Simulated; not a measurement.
**RbEr: from a guess to a relaxed structure**

The task: take a trial cell of RbEr to zero force and stress.

Computed with an electronic-structure code (DFT PBE, scalar-relativistic, plane waves, PAW; 4f electrons in the core of a trivalent norm-conserving potential, unless a step's input says otherwise).

1 further run of the same task is left out (it didn't finish).

## Step 1: The starting structure

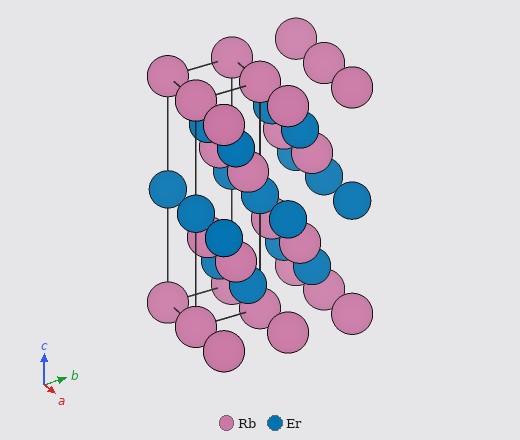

The starting structure, seen slightly off an axis (rubidium pink, erbium blue). 2×2×1 cells are drawn. Atoms on the faces are drawn again on the opposite ones. The cell drawn here is the conventional one.

As a file:

```
Rb Er
1.0
     2.26034    1.30501    3.75119
    -2.26034    1.30501    3.75119
     0.00000   -2.61001    3.75119
Rb Er
1 1
Direct
  0.00000 0.00000 0.00000
  0.50000 0.50000 0.50000
```

Recipe of the guess: species swapped into a database cell of SnSb (R-3m, No. 166), with Rb on the Sn sites and Er on the Sb sites. Its size is a rough estimate.

## Step 2: Probe: one point on a coarse mesh

Contents of input.yaml:

```yaml
crystal:
  lattice:
    - [2.26033797, 1.30500674, 3.75119426]
    - [-2.26033797, 1.30500674, 3.75119426]
    - [0.0, -2.61001347, 3.75119426]
  atoms:
    - { symbol: Rb, position: [0.0, 0.0, 0.0] }
    - { symbol: Er, position: [0.5, 0.5, 0.5] }
basis:
  ecutwfc: 770
kpoints:
  mp_grid: { grid: [6, 6, 6] }
hamiltonian:
  xc: pbe
  pseudopotentials:
    kind: paw
    paw: { Er: "pseudopotentials/pbe/nc/lanthanide_3plus/Er.nc.paw" }
scf:
  occupations: { method: gaussian, width: 0.1 }
  lower_state_search: "off"
output:
  forces: true
  stress: true
  eigenvalues: true
```

Launch:

```bash
$ dft run input.yaml --threads 1 --pin off --max-ram 2560MiB --backend cpu --events-out ev --progress --plain --runs-dir out
```

What it wrote (excerpt; [...] marks lines left out):

```text
[...]
SCF converged after 7 iterations
Free energy (F): -4492.487704 eV
[...]
E sigma→0 (E₀):  -4492.484706 eV
Entropy (-TS):   -0.005997 eV (-2.998 meV/atom)
Fermi energy:    8.875878 eV
[...]
--- Forces (eV/Å), atoms counted from 1 ---
  atom   1  Rb    -0.00000000     0.00000000    -0.00000000
  atom   2  Er    -0.00000000     0.00000000    -0.00000000
[...]
--- Stress (GPa, compression-positive) ---
        6.509060       0.000000      -0.000000
        0.000000       6.509060       0.000000
       -0.000000       0.000000       7.277826
  P = ⅓ Tr σ = 6.7653 GPa (67.653 kbar)
--- Band table (eV; the first three rows and the last of 32) ---
  k-point 0: bands = ["-43.5457", "-19.1641", "-17.3300", "-17.3204", "-17.3204", "-3.3001", "-3.2831", "-3.2831", "4.9112", "8.5445", "8.6661", "8.6661", "9.0200", "9.0200", "14.3906", "16.8261", "16.8379", "16.8379"]
[...]
```

Wall time 5 s (1 thread of Intel Xeon at 2.70GHz, shared host); peak memory 0.41 GiB.

From the probe: pressure 6.8 GPa, largest force 0.00 eV/Å, gap on this mesh none (metal). A cheap, loose relaxation comes first.

[end of part 1 of 3]
